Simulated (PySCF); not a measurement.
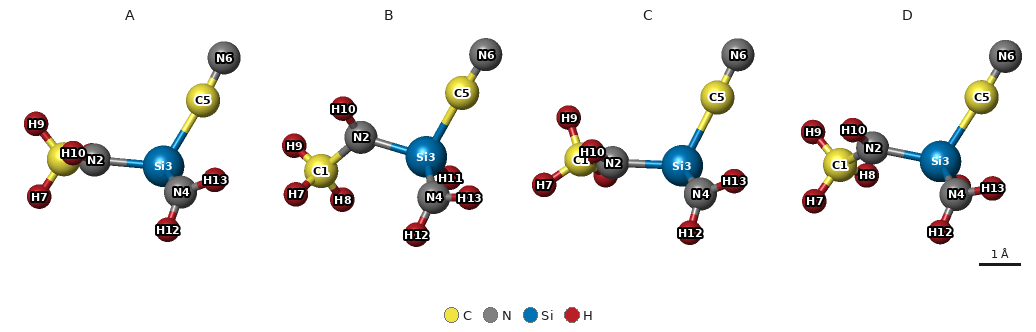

4 geometries from one relaxation of C₂H₇N₃Si, in shuffled order. A ball-and-stick model, seen at a tilt.

The start comes from GFN2-xTB.

Theory: PBE0-D3(BJ)/def2-SVP geometry optimisation, gas phase in PySCF. 

Order the frames from highest to lowest energy.

B, D, A, C. They are steps 0, 4, 5, 15, at +0.182 eV, +0.069 eV, +0.051 eV relative to the last. After 15 geometry steps the energy has fallen by 0.182 eV. The largest move after the best rigid fit is that of H10, 1.25 Å. By element the largest moves are H 1.25 Å, N 0.75 Å, C 0.36 Å, Si 0.26 Å. Some distances before and after: Si3–H11 1.466 → 1.491 Å, C5–N6 1.145 → 1.160 Å, Si3–N4 1.726 → 1.711 Å, Si3–C5 1.867 → 1.881 Å. Among the angles between lasting bonds that change: N2–Si3–C5 105.4° → 114.7°, N2–Si3–N4 115.7° → 109.7°, C5–Si3–H11 110.0° → 104.7°.

The PBE0-D3(BJ)/def2-SVP geometry optimisation behind this (13 atoms in its input) took 90 s on one thread of Arm Neoverse V1, with a peak memory of 0.5 GiB. The host was shared with other jobs.
